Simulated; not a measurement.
**Phonon-limited resistivity of CoPd in the L11 ordering**

Wanted: the electron–phonon coupling λ, α²F(ω) and the phonon-limited resistivity of CoPd in the L11 ordering, on meshes from cheap to dear.

Program: an electronic-structure code. Level of theory: DFT PBEsol, scalar-relativistic, plane waves, PAW, in the first sound run; inputs show where later runs differ. Results are calculated unless marked as measured.

The structure was built from a prototype and need not be the compound's stable phase.

## Step 1: Set-up

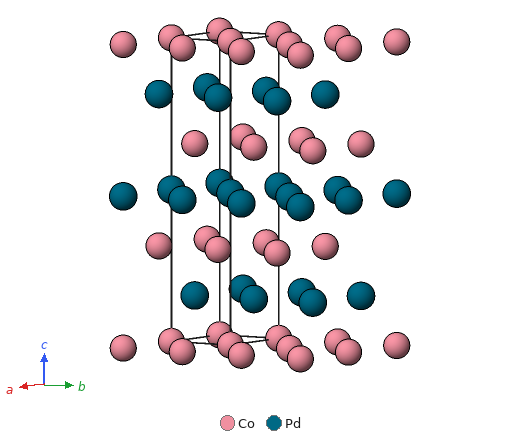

The starting structure, seen from a free direction (cobalt pink, palladium blue). 2×3×1 cells are drawn. This picture shows the conventional cell, with its axes. Some periodic images of atoms are drawn too.

## Step 2: Relaxation

Lattice constant and positions set the bands and the force constants, so the cell is relaxed first.

input.yaml

```yaml
crystal:
  lattice:
    - [3.72399, 1.862, 1.862]
    - [1.862, 3.72399, 1.862]
    - [1.862, 1.862, 3.72399]
  atoms:
    - { symbol: Co, position: [0.0, 0.0, 0.0], spin: 2.11 }
    - { symbol: Pd, position: [0.5, 0.5, 0.5], spin: 0.31 }
kpoints:
  mp_grid: { grid: [15, 15, 15] }
hamiltonian:
  xc: pbesol
scf:
  occupations: { method: gaussian, width: 0.1 }
output:
  forces: true
  stress: true
  eigenvalues: true
  populations: true
magnetization:
  spin_polarized: true
relax:
  adjacent_minimum: "off"
  f_tol: 0.005
  max_steps: 80
  cell: { stress_tol: 0.05 }
```

Command:

```bash
> dft run input.yaml --threads 4 --pin off --max-ram 8192MiB --backend cpu --events-out ev --progress --plain --runs-dir out
```

Numbers of over 12 decimals in the logs are rounded to 6 here.

Log:

```text
basis.fft_grid_basis auto: the FFT boxes are laid along the combinations [[1, 0, -1], [0, 1, -1], [0, 0, 1]] of the cell's own vectors, 2.633, 2.633 and 4.561 Å long. The dense box has 18×18×32 points. Along the cell's own vectors, as sized, it would have 32×32×32, 3.16 times as many. Of the 12 symmetry operations that the crystal satisfies within crystal.symmetry.tolerance (time reversal apart; of a slab, those that [...]
Engine: dft, aarch64-unknown-linux-gnu
Pseudopotentials: kind: paw
Pseudopotential: Co, paw, valence charge 17, recommended cutoff 420 eV (normal), Co.paw
Pseudopotential: Pd, paw, valence charge 18, recommended cutoff 420 eV (normal), Pd.paw
Functional definition: PBEsol
  exchange = pbesol_x
  correlation = pbesol_c
Crystal: 2 atoms, lattice volume = 25.822 Å³
Basis set: ecut = 420 eV, 501 PW (Γ), FFT grids on a1−a3, a2−a3, a3, exchange–correlation on 36×36×64 points (8 copies of the dense FFT grid, shifted against one another)
Bands: 23, of which v1, the nominal top of the filled ones, is band 18 counted from 1 (17 counted from 0)
Symmetry: 12 space group operations
Space group: R-3m (ITA 166), of the structure as read, at distance tolerance 3.0e-5 Å
Magnetic group: BNS 166.97 (UNI 1327), of the structure as read, at distance tolerance 3.0e-5 Å
k-points: 344 of 3375
Non-local potential: Co, projectors of the file, l = 0: 3, l = 1: 2, l = 2: 3, l = 3: 1
Non-local potential: Pd, projectors of the file, l = 0: 2, l = 1: 2, l = 2: 2, l = 3: 1
PAW form: soft (Blöchl's): semilocal exchange-correlation on the pseudo side does not see the compensation charge
PAW frozen core: Co, regenerated for the run's functional, and the local potential with it (the file was generated under x = pbe(κ = 0.804, μ = 0.219515), c = pbe(β = 0.066725))
PAW frozen core: Pd, regenerated for the run's functional, and the local potential with it (the file was generated under x = pbe(κ = 0.804, μ = 0.219515), c = pbe(β = 0.066725))
PAW one-centre angular grid: Co, 590 points (default); XC on 64 Gauss nodes
PAW one-centre angular grid: Pd, 590 points (default); XC on 64 Gauss nodes
Initial density: superposition of atomic densities (chi_scale 0.1, normalization cell)
Starting moments: Σ|m| = 2.42 μB on 2 of 2 sites
Initial wavefunctions: pseudopotential atomic-orbital guess
Functional: x = pbesol(κ = 0.804, μ = 0.123457), c = pbesol(β = 0.046)
SCF iter   1: F=—  HF=-12001.188733 eV  |F-HF|=—  |Δ(HF+E_count)|=         —  Δρ=1.41e-1 (↑1.20e-1 ↓1.41e-1)  dr2=2.94e1  dr2_m=1.24e-1  M=1.946 μB ∫|m|=2.043 μB  β_m=0.30  ethr=3.10e-3  ⟨swp⟩=5.2  Hψ=60735  notcnv=0
Mixer restart at iter 1: flushing history
preconditioner: auto → none  [metal: Δε(μ)=0.002 eV  Ē_g=9.372 eV  σ=0.100 eV  W_gap=0.01  n_scr=8 (ndim 8)  ℏωp=31.9 eV  f_vac=0.000  D(μ)=2.66/eV (n_scr^D=28)  sad-step TF]
SCF iter   2: F=—  HF=-11999.963328 eV  |F-HF|=—  |Δ(HF+E_count)|=    1.23e0  Δρ=5.91e-2 (↑5.15e-2 ↓5.91e-2)  dr2=6.31e0  dr2_m=1.60e-2  M=2.019 μB ∫|m|=2.137 μB  β_m=0.40  ethr=3.10e-3  ⟨swp⟩=2.7  Hψ=34019  notcnv=0  defer=575
SCF iter   3: F=—  HF=-11999.425274 eV  |F-HF|=—  |Δ(HF+E_count)|=   5.38e-1  Δρ=2.76e-2 (↑2.73e-2 ↓2.76e-2)  dr2=3.40e-1  dr2_m=5.24e-2  M=2.156 μB ∫|m|=2.285 μB  β_m=0.40  ethr=3.10e-3  ⟨swp⟩=2.8  Hψ=31213  notcnv=0  defer=552
SCF iter   4: F=—  HF=-11999.421008 eV  |F-HF|=—  |Δ(HF+E_count)|=   4.27e-3  Δρ=2.87e-2 (↑1.00e-2 ↓2.87e-2)  dr2=2.26e-1  dr2_m=3.38e-2  M=2.183 μB ∫|m|=2.327 μB  β_m=0.40  ethr=9.73e-4  ⟨swp⟩=2.8  Hψ=31703  notcnv=0  defer=549
SCF iter   5: F=—  HF=-11999.398633 eV  |F-HF|=—  |Δ(HF+E_count)|=         —  Δρ=1.01e-2 (↑1.01e-2 ↓7.97e-3)  dr2=1.17e-2  dr2_m=1.59e-2  M=2.217 μB ∫|m|=2.380 μB  β_m=0.40  ethr=6.44e-4  ⟨swp⟩=2.2  Hψ=23062  notcnv=0  defer=551
Mixer restart at iter 5: flushing history
SCF iter   6: F=—  HF=-11999.410250 eV  |F-HF|=—  |Δ(HF+E_count)|=   1.16e-2  Δρ=1.11e-2 (↑4.09e-3 ↓1.11e-2)  dr2=1.96e-2  dr2_m=1.14e-2  M=2.223 μB ∫|m|=2.395 μB  β_m=0.40  ethr=3.34e-5  ⟨swp⟩=2.2  Hψ=32191  notcnv=0  defer=550
SCF iter   7: F=—  HF=-11999.406195 eV  |F-HF|=—  |Δ(HF+E_count)|=   4.05e-3  Δρ=5.98e-3 (↑5.98e-3 ↓5.59e-3)  dr2=3.00e-2  dr2_m=1.22e-3  M=2.198 μB ∫|m|=2.376 μB  β_m=0.20  ethr=3.34e-5  ⟨swp⟩=2.2  Hψ=27087  notcnv=0  defer=546
SCF iter   8: F=—  HF=-11999.408538 eV  |F-HF|=—  |Δ(HF+E_count)|=   2.34e-3  Δρ=2.06e-3 (↑2.06e-3 ↓1.64e-3)  dr2=4.69e-4  dr2_m=7.09e-4  M=2.205 μB ∫|m|=2.388 μB  β_m=0.42  ethr=3.34e-5  ⟨swp⟩=2.1  Hψ=24856  notcnv=0  defer=543
SCF iter   9: F=—  HF=-11999.409902 eV  |F-HF|=—  |Δ(HF+E_count)|=   1.36e-3  Δρ=3.73e-4 (↑3.28e-4 ↓3.73e-4)  dr2=6.91e-5  dr2_m=9.58e-6  M=2.200 μB ∫|m|=2.390 μB  β_m=0.42  ethr=1.34e-6  ⟨swp⟩=2.1  Hψ=26082  notcnv=0  defer=545
SCF iter  10: F=—  HF=-11999.409971 eV  |F-HF|=—  |Δ(HF+E_count)|=   6.90e-5  Δρ=1.91e-4 (↑1.24e-4 ↓1.91e-4)  dr2=7.84e-6  dr2_m=3.92e-6  M=2.200 μB ∫|m|=2.391 μB  β_m=0.58  ethr=1.98e-7  ⟨swp⟩=2.3  Hψ=22937  notcnv=0  defer=546
SCF iter  11: F=—  HF=-11999.409988 eV  |F-HF|=—  |Δ(HF+E_count)|=   1.68e-5  Δρ=8.77e-5 (↑5.89e-5 ↓8.77e-5)  dr2=2.81e-6  dr2_m=5.13e-7  M=2.199 μB ∫|m|=2.391 μB  β_m=0.60  ethr=2.24e-8  ⟨swp⟩=2.4  Hψ=22980  notcnv=0  defer=546
SCF iter  12: F=—  HF=-11999.409990 eV  |F-HF|=—  |Δ(HF+E_count)|=   2.88e-6  Δρ=2.27e-5 (↑8.76e-6 ↓2.27e-5)  dr2=1.21e-7  dr2_m=4.72e-8  M=2.199 μB ∫|m|=2.391 μB  β_m=0.77  ethr=8.04e-9  ⟨swp⟩=2.0  Hψ=21745  notcnv=0  defer=546
SCF iter  13: F=—  HF=-11999.409990 eV  |F-HF|=—  |Δ(HF+E_count)|=   5.86e-8  Δρ=3.49e-6 (↑1.13e-6 ↓3.49e-6)  dr2=3.50e-9  dr2_m=4.99e-10  M=2.199 μB ∫|m|=2.391 μB  β_m=0.74  ethr=3.44e-10  ⟨swp⟩=2.2  Hψ=22890  notcnv=0  defer=546
iter 14 did not close the SCF: its close was put off until two iterations running show no level that it waits for move by more than its bar (scf_convergence_deferred on its scf_iter line)
SCF iter  14: F=-11999.409990 eV  HF=-11999.409990 eV  |F-HF|=6.18e-10  |Δ(HF+E_count)|=  4.98e-10  Δρ=1.46e-6 (↑5.12e-7 ↓1.46e-6)  dr2=7.10e-10  dr2_m=8.83e-11  M=2.199 μB ∫|m|=2.391 μB  β_m=0.87  ethr=1.00e-11  ⟨swp⟩=4.9  Hψ=51082  notcnv=0
iter 15 did not close the SCF: its close was put off until two iterations running show no level that it waits for move by more than its bar (scf_convergence_deferred on its scf_iter line)
SCF iter  15: F=-11999.409990 eV  HF=-11999.409990 eV  |F-HF|=0.00e0  |Δ(HF+E_count)|=  3.64e-11  Δρ=7.73e-8 (↑7.73e-8 ↓5.05e-8)  dr2=5.57e-13  dr2_m=4.50e-13  M=2.199 μB ∫|m|=2.391 μB  β_m=0.87  ethr=2.03e-12  ⟨swp⟩=1.0  Hψ=34400  notcnv=0
[...]
SCF iter   4: F=—  HF=-11999.417908 eV  |F-HF|=—  |Δ(HF+E_count)|=   1.84e-6  Δρ=5.80e-5 (↑2.34e-5 ↓5.80e-5)  dr2=1.91e-7  dr2_m=2.98e-7  M=2.194 μB ∫|m|=2.382 μB  β_m=0.60  ethr=1.24e-8  ⟨swp⟩=2.4  Hψ=23085  notcnv=0
SCF iter   5: F=—  HF=-11999.417909 eV  |F-HF|=—  |Δ(HF+E_count)|=   5.06e-7  Δρ=1.24e-5 (↑7.55e-6 ↓1.24e-5)  dr2=3.45e-8  dr2_m=9.10e-9  M=2.194 μB ∫|m|=2.382 μB  β_m=0.64  ethr=5.46e-10  ⟨swp⟩=2.2  Hψ=27134  notcnv=0
SCF iter   6: F=—  HF=-11999.417909 eV  |F-HF|=—  |Δ(HF+E_count)|=   2.59e-8  Δρ=4.83e-6 (↑1.76e-6 ↓4.83e-6)  dr2=8.57e-9  dr2_m=1.45e-9  M=2.195 μB ∫|m|=2.382 μB  β_m=0.61  ethr=9.85e-11  ⟨swp⟩=2.0  Hψ=27120  notcnv=0
SCF iter   7: F=—  HF=-11999.417909 eV  |F-HF|=—  |Δ(HF+E_count)|=   6.00e-9  Δρ=2.46e-6 (↑1.05e-6 ↓2.46e-6)  dr2=8.78e-10  dr2_m=5.50e-10  M=2.195 μB ∫|m|=2.382 μB  β_m=0.75  ethr=2.45e-11  ⟨swp⟩=2.0  Hψ=22243  notcnv=0
SCF iter   8: F=-11999.417909 eV  HF=-11999.417909 eV  |F-HF|=6.98e-8  |Δ(HF+E_count)|=   8.19e-9  Δρ=1.38e-5 (↑2.16e-6 ↓1.38e-5)  dr2=7.67e-8  dr2_m=8.94e-9  M=2.195 μB ∫|m|=2.382 μB  ethr=2.51e-12  ⟨swp⟩=1.0  Hψ=45831  notcnv=0
SCF 3 converged in 8 iterations: F = -11999.417909 eV  dr2 = 7.67e-8
relax step   3: F+E_penalty+E_count = -11999.41790873 eV  Δ(F+E_penalty+E_count) = -4.050e-4 eV  max|allowed force component| = 3.366e-28 eV/Å  Δτ_max = 0.0000 Å  P = -0.053 GPa  Ω = 25.555 Å³  energy of the carried Pulay correction = +1.856e-4 eV  (8 SCF iters, dr2 threshold 2.00e-7 eV, accepted)
[...]
relax step   4: F+E_penalty+E_count = -11999.41791987 eV  Δ(F+E_penalty+E_count) = -1.113e-5 eV  max|allowed force component| = 6.311e-30 eV/Å  Δτ_max = 0.0000 Å  P = +0.004 GPa  Ω = 25.548 Å³  energy of the carried Pulay correction = +1.909e-4 eV  (7 SCF iters, dr2 threshold 2.70e-8 eV, accepted)
Initial wavefunctions: pseudopotential atomic-orbital guess (no wavefunctions were taken with the density)
iter 1 solved again at ethr=2.14e-8 eV; its pass at ethr=3.10e-3 eV (dr2=7.50e-6 eV) is discarded
SCF iter   1: F=—  HF=-11999.417737 eV  |F-HF|=—  |Δ(HF+E_count)|=         —  Δρ=2.30e-4 (↑2.30e-4 ↓1.71e-4)  dr2=1.08e-6  dr2_m=2.49e-7  M=2.194 μB ∫|m|=2.381 μB  β_m=0.65  ethr=2.14e-8  ⟨swp⟩=3.6  Hψ=109704  notcnv=0
SCF iter   2: F=—  HF=-11999.417751 eV  |F-HF|=—  |Δ(HF+E_count)|=   1.37e-5  Δρ=8.08e-5 (↑8.08e-5 ↓5.93e-5)  dr2=1.71e-7  dr2_m=3.65e-8  M=2.194 μB ∫|m|=2.381 μB  β_m=0.58  ethr=3.10e-9  ⟨swp⟩=2.0  Hψ=27743  notcnv=0
SCF iter   3: F=—  HF=-11999.417753 eV  |F-HF|=—  |Δ(HF+E_count)|=   2.08e-6  Δρ=2.59e-5 (↑2.59e-5 ↓1.95e-5)  dr2=1.20e-7  dr2_m=3.52e-9  M=2.194 μB ∫|m|=2.381 μB  β_m=0.49  ethr=4.89e-10  ⟨swp⟩=2.0  Hψ=28076  notcnv=0
SCF iter   4: F=—  HF=-11999.417753 eV  |F-HF|=—  |Δ(HF+E_count)|=   7.84e-8  Δρ=3.93e-6 (↑2.84e-6 ↓3.93e-6)  dr2=5.84e-9  dr2_m=3.08e-10  M=2.194 μB ∫|m|=2.381 μB  β_m=0.44  ethr=3.44e-10  ⟨swp⟩=2.0  Hψ=27886  notcnv=0
SCF iter   5: F=—  HF=-11999.417753 eV  |F-HF|=—  |Δ(HF+E_count)|=   2.74e-9  Δρ=2.00e-6 (↑1.14e-6 ↓2.00e-6)  dr2=5.98e-10  dr2_m=2.07e-10  M=2.194 μB ∫|m|=2.381 μB  β_m=0.64  ethr=1.67e-11  ⟨swp⟩=2.1  Hψ=19788  notcnv=0
SCF iter   6: F=—  HF=-11999.417753 eV  |F-HF|=—  |Δ(HF+E_count)|=   5.21e-7  Δρ=9.01e-7 (↑3.34e-7 ↓9.01e-7)  dr2=1.30e-10  dr2_m=7.15e-11  M=2.194 μB ∫|m|=2.381 μB  β_m=0.82  ethr=1.71e-12  ⟨swp⟩=2.0  Hψ=28003  notcnv=0
SCF iter   7: F=—  HF=-11999.417753 eV  |F-HF|=—  |Δ(HF+E_count)|=  9.13e-10  Δρ=2.95e-7 (↑2.30e-7 ↓2.95e-7)  dr2=4.14e-11  dr2_m=3.88e-12  M=2.194 μB ∫|m|=2.381 μB  β_m=0.78  ethr=1.00e-12  ⟨swp⟩=2.1  Hψ=25423  notcnv=0
SCF iter   8: F=—  HF=-11999.417753 eV  |F-HF|=—  |Δ(HF+E_count)|=  2.91e-11  Δρ=1.28e-7 (↑1.12e-7 ↓1.28e-7)  dr2=9.52e-12  dr2_m=1.02e-12  M=2.194 μB ∫|m|=2.381 μB  β_m=0.82  ethr=1.00e-12  ⟨swp⟩=1.0  Hψ=15830  notcnv=0
SCF iter   9: F=—  HF=-11999.417753 eV  |F-HF|=—  |Δ(HF+E_count)|=  2.36e-11  Δρ=3.61e-8 (↑2.27e-8 ↓3.61e-8)  dr2=7.71e-13  dr2_m=6.08e-14  M=2.194 μB ∫|m|=2.381 μB  β_m=0.91  ethr=1.00e-12  ⟨swp⟩=1.0  Hψ=15824  notcnv=0
SCF iter  10: F=-11999.417753 eV  HF=-11999.417753 eV  |F-HF|=1.27e-11  |Δ(HF+E_count)|=  5.46e-12  Δρ=1.54e-7 (↑2.96e-8 ↓1.54e-7)  dr2=1.07e-11  dr2_m=1.02e-12  M=2.194 μB ∫|m|=2.381 μB  ethr=1.00e-12  ⟨swp⟩=3.0  Hψ=53614  notcnv=0
SCF 5 converged in 10 iterations: F = -11999.417753 eV  dr2 = 1.07e-11
relax step   5: F+E_penalty+E_count = -11999.41775255 eV  Δ(F+E_penalty+E_count) = +1.673e-4 eV  max|allowed force component| = 1.683e-28 eV/Å  Δτ_max = 0.0000 Å  P = +0.003 GPa  Ω = 25.548 Å³  stress off target by 5.57e-3 GPa  SCF on the basis re-selected at this cell (its energy is not comparable with the rows above)  (10 SCF iters)
basis re-selected at this cell: Δ(F+E_penalty+E_count) = +1.673e-4 eV, ΔP = -0.002 GPa vs the last step (what re-selecting the basis moved, of the pressure what is left beyond the Pulay correction that the steps carried, after the strain that the cell walked since its last selection, with what the two solves' SCF thresholds leave and, on support functions, any second-order correction that the steps lacked; it is no m [...]
SCF converged after 10 iterations
Magnetization: 2.1943 μB (18.5971 up, 16.4029 down)
Absolute magnetization: 2.3815 μB (∫|ρ↑−ρ↓|, with the PAW one-centre terms)
Spin contamination: 0.0537 ħ² per cell (⟨S²⟩ above its minimum at these occupations)
Per-site moments (μB) at R_I (Å): [(1.936483, 1.075033), (0.342458, 1.075033)]
Free energy (F): -11999.417753 eV
Harris-Foulkes:  -11999.417753 eV  (|F-HF|=1.27e-11)
Internal energy: -11999.406787 eV  (E = F + TS)
E sigma→0 (E₀):  -11999.412270 eV
Entropy (-TS):   -0.010965 eV (-5.483 meV/atom)
Fermi energy:    19.633192 eV
--- Per-component energies (eV) ---
  E_band       = -379.135614
  E_kinetic    = 965.574017
  E_local      = -4609.069115  (includes V_loc(G=0)·N_el)
  E_nonlocal   = 676.685533
  E_hartree    = 1910.161774
  E_xc         = -325.187678
  E_vxc        = -415.355555  (∫ρ·V_xc dr)
  E_paw        = -5167.945378  (= ΣΔE_a)
  E_vpaw       = -817.294317  (= ΣTr[D̂ρ^β])
  E_aug_tail   = 0.000222  (compensation charges beyond the density's cutoff)
  E_ewald      = -5450.117106
  E_core_change = 0.490943  (= ΣΔE_core)
  E_smearing   = -0.010965  (= −TS)
  E_closure    = 0.000000  (closes the sum)
  Σ components = -11999.417753   (vs F -11999.417753, Δ=0.00e0)
--- Forces (eV/Å), atoms counted from 1 ---
  atom   1  Co    -0.00000000    -0.00000000     0.00000000
  atom   2  Pd    -0.00000000     0.00000000    -0.00000000
  max |Σ_I F_I| component: 3.37e-28 eV/Å
--- Stress (GPa, compression-positive) ---
        0.002730      -0.002841      -0.002841
       -0.002841       0.002730      -0.002841
       -0.002841      -0.002841       0.002730
  P = ⅓ Tr σ = 0.0027 GPa (0.027 kbar)
--- Band table (eV; the first three rows and the last of 688) ---
  k-point 0 ↑: bands = [... 14 lower, 16.6928, 17.8437, 17.8437, 18.8586, 18.8586, 19.7864, 26.2874, 36.6752, ... 1 higher]
  k-point 1 ↑: bands = [... 14 lower, 16.7296, 17.7933, 17.8617, 18.2130, 18.8227, 20.5756, 26.3314, 36.7565, ... 1 higher]
  k-point 2 ↑: bands = [... 14 lower, 16.8295, 17.4521, 17.6819, 17.9235, 18.7220, 21.7541, 26.4990, 35.9659, ... 1 higher]
  k-point 343 ↓: bands = [... 14 lower, 18.2131, 18.7646, 18.9165, 19.0200, 19.8925, 19.9615, 33.5400, 35.6390, ... 1 higher]
--- Relaxed structure (4 steps of the walk, 4 accepted, 1 SCFs on fresh bases) ---
  F+E_penalty+E_count = -11999.41775255 eV   max|allowed force component| = 1.683e-28 eV/Å   (the final SCF, on the basis selected at the relaxed cell)
  cell:  # Å, volume = 25.5483 Å³
    - [3.685463, 1.817250, 1.817250]
    - [1.817250, 3.685463, 1.817250]
    - [1.817250, 1.817250, 3.685463]
  atoms:
    - { symbol: Co, position: [0, 0, 0] }
    - { symbol: Pd, position: [0.500000, 0.500000, 0.500000] }
--- Löwdin populations: 2 sites ---
  site symbol       q [e]    m [muB]
     0     Co     16.9391     1.9213
     1     Pd     17.3096     0.3625
  spilling = 0.021464 (of n_electrons = 35.000000)
```

Run time: 45 s. Hardware: 4 threads of Arm Neoverse V1, shared host; peak memory 0.62 GiB.

Step by step:

| step | energy less that of the first step (eV) | largest force component (eV/Å) | pressure (GPa) | volume (Å³) |
| --- | --- | --- | --- | --- |
| 1 | 0.0000 | 0.0000 | -2.14 | 25.82 |
| 2 | -0.0075 | 0.0000 | 0.08 | 25.54 |
| 3 | -0.0079 | 0.0000 | -0.05 | 25.56 |
| 4 | -0.0079 | 0.0000 | 0.00 | 25.55 |
| 5* | -0.0078 | 0.0000 | 0.00 | 25.55 |

Relaxation steps marked * repeat the geometry before them on a plane-wave basis chosen anew for their cell, so energy and pressure can jump there.

Forces are held to the 12 operations that the run works with; a distortion that breaks them can't arise in this run.

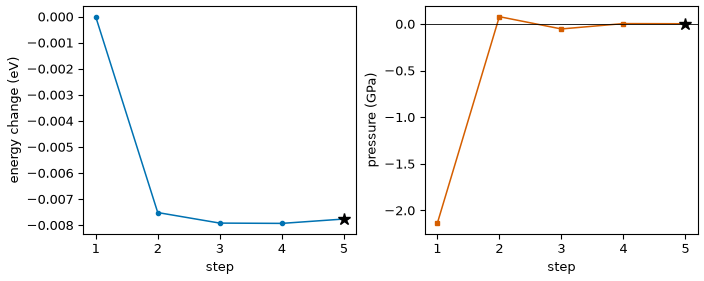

Energy and pressure along the relaxation. Stars mark steps on a basis chosen anew.

| conventional cell, symmetrised | before | after | change |
| --- | --- | --- | --- |
| a (Å) | 2.633 | 2.642 | +0.3 % |
| b (Å) | 2.633 | 2.642 | +0.3 % |
| c (Å) | 12.900 | 12.679 | -1.7 % |
| volume (Å³/atom) | 12.91 | 12.77 | -1.1 % |

The relaxed structure:

```xyz
2
Lattice="3.6855 1.8172 1.8172 1.8172 3.6855 1.8172 1.8172 1.8172 3.6855" Properties=species:S:1:pos:R:3 pbc="T T T"
Co    0.0000    0.0000    0.0000
Pd    3.6600    3.6600    3.6600
```

Numbers from this step:

- magnetization: 2.194 μB
- absolute magnetization: 2.382 μB
- site moments: 1.936, 0.3425 μB
- pressure: 0.002730 GPa
- volume per atom: 12.77 Å³
- metallic on mesh: yes
- gap on the k-mesh: 0 eV

The largest force is now zero by symmetry and the largest stress component 0.0028 GPa.

[end of part 1 of 5]

[Logs are printed without paths, hosts, clocks, repeated set-up lines and the standing remarks that a program may print on its own settings, such as how far it seeks lower states.]

[Hosts, paths, dates, database ids (printed as entryN), source tags and the programs' standing remarks are cut or masked in the printed files.]
